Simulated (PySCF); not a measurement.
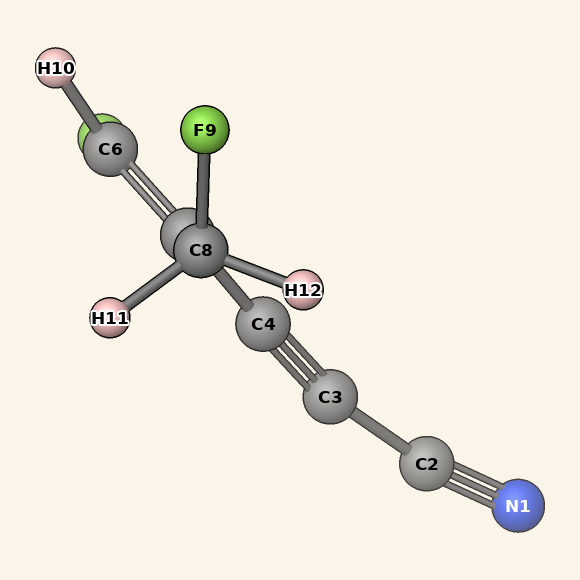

C5 lies behind C8. The molecule seen nearly along the C8–C5 bond, C8 in front. Atoms fade into the background with distance from the viewer. Geometry: a frame of a GFN2-xTB molecular-dynamics simulation, not a minimum.

Q: What is the torsion angle F9–C8–C5–C6? The sign is positive where the front bond must turn clockwise to cover the back bond.

A: −42°, synclinal (gauche).

Cost: the PBE0/pcSseg-1 NMR shielding run behind this (12 atoms in its input) needed 48 s (wall time) on one thread (processor not recorded).
